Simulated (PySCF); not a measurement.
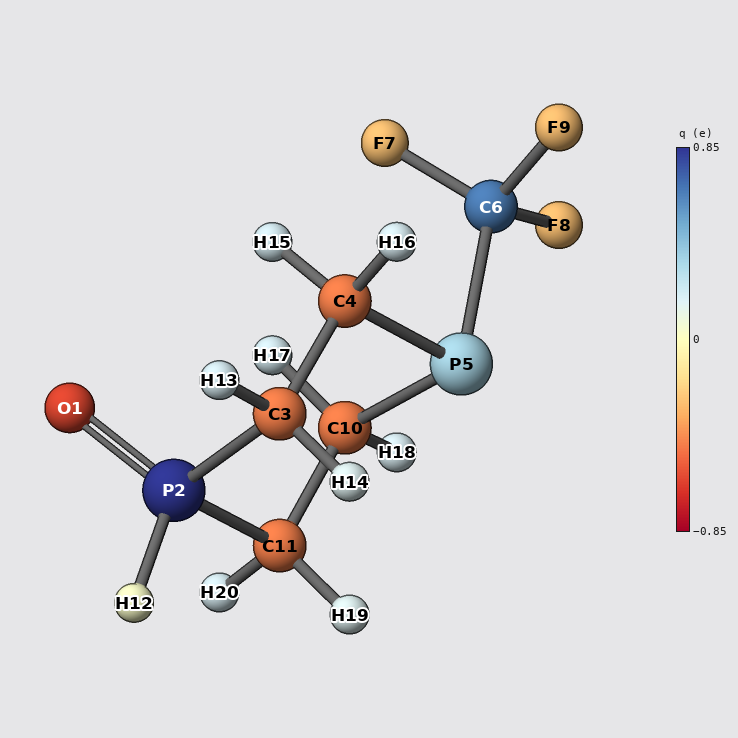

Atoms are coloured by their Mulliken charges. The computed structure is the end point of a GFN2-xTB optimisation. No frequency run is at hand to confirm it as a minimum. Level of theory: PBE0/pcSseg-1, gas phase (PySCF 2.14.0).

**Which atom carries the highest charge (most positive or least negative)?**

P2 (0.84 e).

**And the lowest?**

O1 (−0.61 e).

List the Mulliken charges.

```csv
atom,value (e)
O1,−0.61
P2,0.84
C3,−0.45
C4,−0.46
P5,0.33
C6,0.64
F7,−0.27
F8,−0.27
F9,−0.27
C10,−0.46
C11,−0.45
H12,0.03
H13,0.18
H14,0.16
H15,0.19
H16,0.18
H17,0.19
H18,0.18
H19,0.16
H20,0.18
```

Mulliken values depend strongly on the basis set and can even reverse the polarity of a bond. The geometry is semi-empirical. Around P such bond lengths and angles can be off by a tenth of an ångström or more and by several degrees, and values that hang on the shape move with them.

Time and hardware: the PBE0/pcSseg-1 NMR shielding run behind this (20 atoms in its input) took 73 s (wall time) on one thread of Arm Neoverse V1, with a peak memory of 1.1 GiB. The host was shared with other jobs, which can slow a run.
